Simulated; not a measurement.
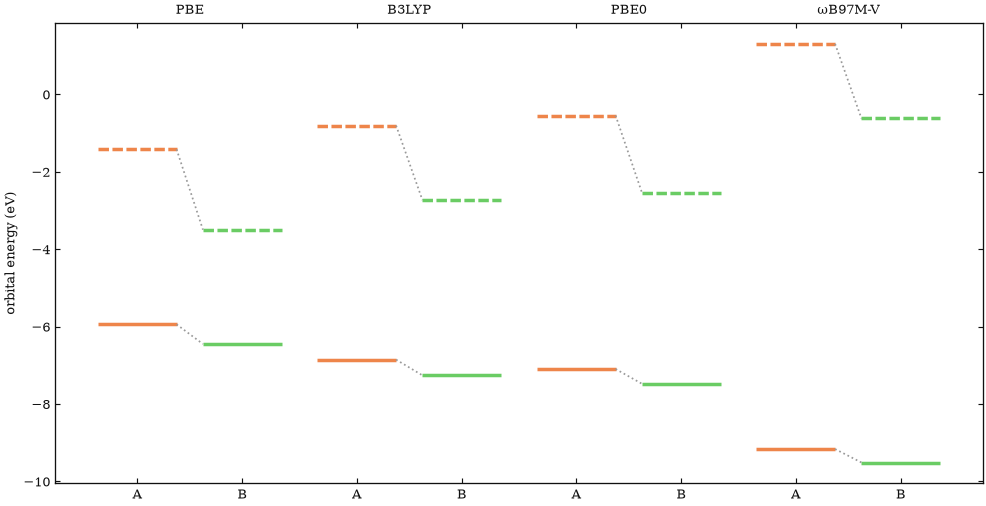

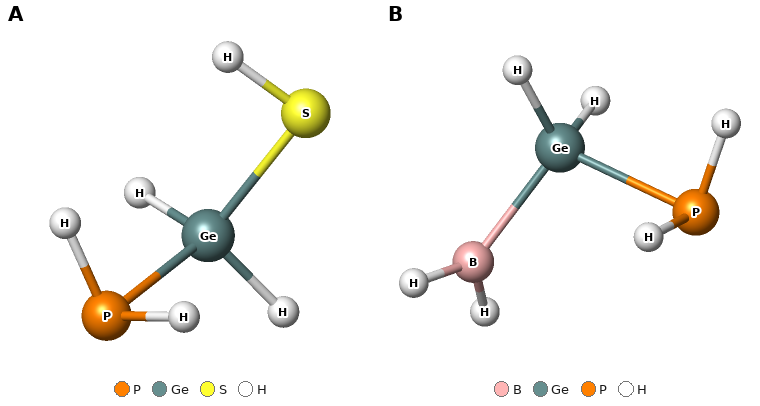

One change: A, GePH₅S (SMILES [PH2][GeH2][SH]), becomes B, BGePH₆ (SMILES [BH2][GeH2][PH2]). SH on Ge is replaced by BH₂. HOMO (solid) and LUMO (dashed) computed in def2-TZVPP at PBE0-D4/def2-TZVP geometries, both minima by their frequencies, gas phase. Empty levels above zero depend strongly on the basis.

### What does the change do to HOMO and LUMO?

PBE: the HOMO falls by 0.51 eV, the LUMO falls by 2.08 eV, and the separation goes from 4.52 to 2.95 eV. B3LYP: the HOMO falls by 0.41 eV, the LUMO falls by 1.93 eV, and the separation goes from 6.05 to 4.53 eV. PBE0: the HOMO falls by 0.38 eV, the LUMO falls by 1.99 eV, and the separation goes from 6.55 to 4.94 eV. ωB97M-V: the HOMO falls by 0.35 eV, the LUMO falls by 1.93 eV, and the separation goes from 10.47 to 8.89 eV.

### Do the functionals agree on the effect?

They agree on the direction for both levels; the HOMO shift lies between −0.51 and −0.35 eV and the LUMO shift between −2.08 and −1.93 eV, while the separations themselves differ by up to 5.9 eV between functionals.
